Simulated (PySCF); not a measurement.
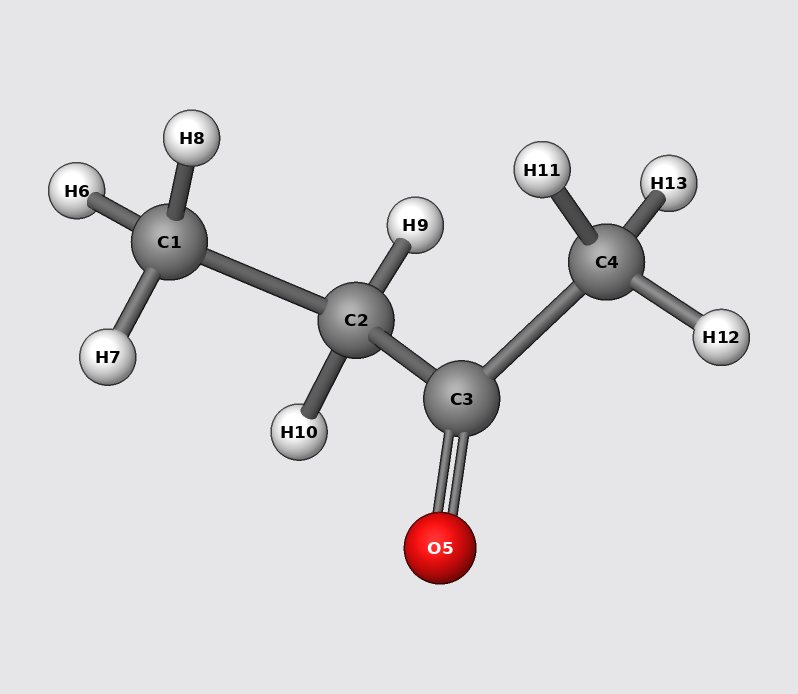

The questions are on isotropic NMR shieldings of the C atoms. Geometry: a frame of a GFN2-xTB molecular-dynamics simulation, not a minimum. Level of theory: GIAO PBE0/pcSseg-1 NMR shielding, non-relativistic, gas phase (PySCF 2.14.0).

List the isotropic NMR shieldings of the C atoms.

```json
{"atom": "C1", "σ (ppm)": "175.9"}
{"atom": "C2", "σ (ppm)": "149.8"}
{"atom": "C3", "σ (ppm)": "−19.8"}
{"atom": "C4", "σ (ppm)": "154.4"}
```

The PBE0/pcSseg-1 NMR shielding run behind this (13 atoms in its input) took 23 s of wall time on one thread (processor not recorded).
